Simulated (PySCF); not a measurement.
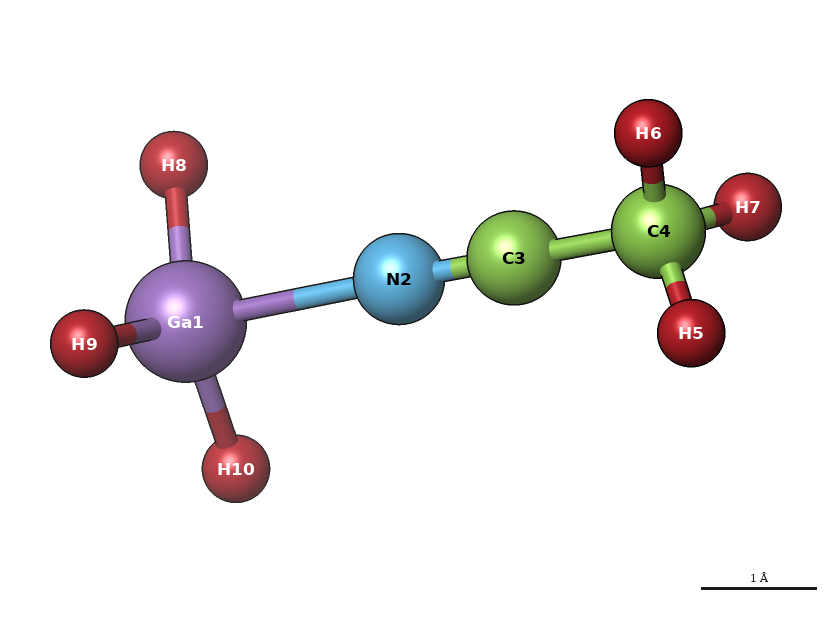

The atoms are numbered. The computed structure is the end point of a PBE0-D3(BJ)/def2-SVP optimisation. No frequency run is at hand to confirm it as a minimum.

List the bonds and their lengths.

```
   bond  length (Å)
 Ga1–N2       2.140
 Ga1–H8       1.579
 Ga1–H9       1.580
Ga1–H10       1.579
  N2–C3       1.152
  C3–C4       1.447
  C4–H5       1.100
  C4–H6       1.099
  C4–H7       1.099
```

The PBE0-D3(BJ)/def2-SVP geometry optimisation behind this (10 atoms in its input) took 69 s of wall time on one thread of Intel Xeon at 2.5 GHz, with a peak memory of 0.42 GiB. The host was shared with other jobs, which can slow a run.
